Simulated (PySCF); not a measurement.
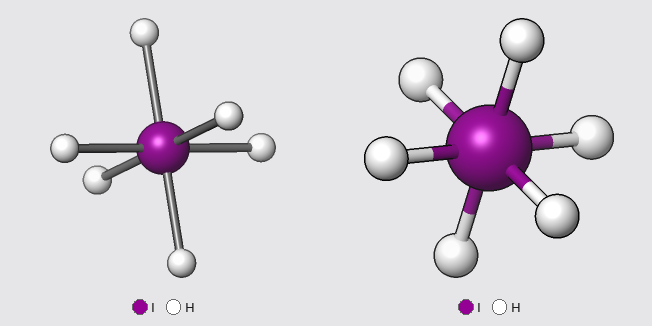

Two views of one molecule.

Charge +1, singlet. Computed geometry: PBE0/def2-TZVP with core potentials optimisation.

What does the picture show?

It has 7 atoms: 6 hydrogen and 1 iodine (H6I(+)). This geometry has Oh symmetry. Coordination: 1 I octahedral.

The parts below concern this one geometry. Atoms keep their numbers from picture to picture.

### Charges

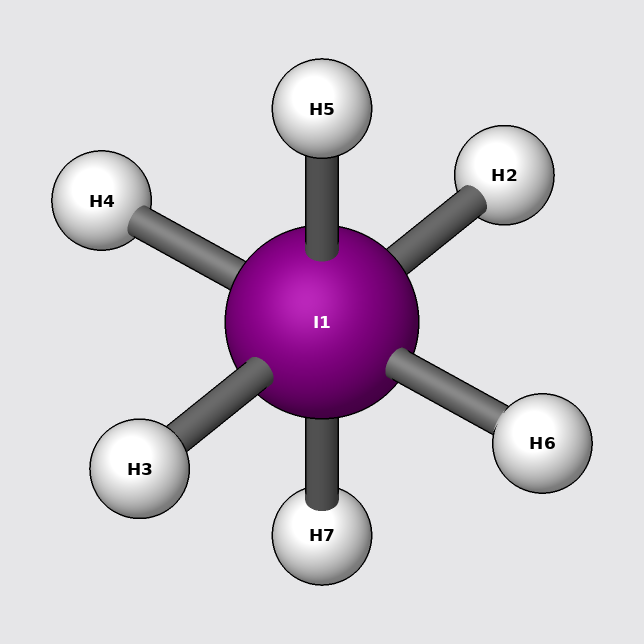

The questions are on atomic polar tensor charges. Method: RKS-based PBE0, I def2-TZVP with ECP28, H def2-TZVP; scalar-relativistic core potentials; density fitting (PySCF 2.14.0).

Give the atomic polar tensor charges atom by atom.

| atom | value (e) |
| --- | --- |
| I1 | 1.88 |
| H2 | −0.15 |
| H3 | −0.15 |
| H4 | −0.15 |
| H5 | −0.15 |
| H6 | −0.15 |
| H7 | −0.15 |

### Vibrations

Harmonic vibrations computed with RKS-based PBE0, I def2-TZVP with ECP28, H def2-TZVP; scalar-relativistic core potentials; density fitting (PySCF 2.14.0) at a stationary point of the same level.

List the wavenumbers.

15 modes: 944, 944, 944, 980, 980, 980, 1067, 1067, 1067, 1894, 1894, 1894, 1929, 1929, 1977 cm⁻¹.

### Electronic properties

Level of theory: RKS-based PBE0, I def2-TZVP with ECP28, H def2-TZVP; scalar-relativistic core potentials; density fitting (PySCF 2.14.0).

What is the HOMO–LUMO gap?

5.75 eV.

Estimate the ideal-gas entropy at 298 K (rigid rotor, harmonic).

226.3 J/(mol K).

Give the mean static polarisability at this level.

42.1 bohr³.

What is the HOMO energy (Kohn–Sham orbital)?

−14.00 eV.

Timing: the PySCF run behind this (7 atoms in its input) took 9.3 s of wall time on 4 threads (processor not recorded).
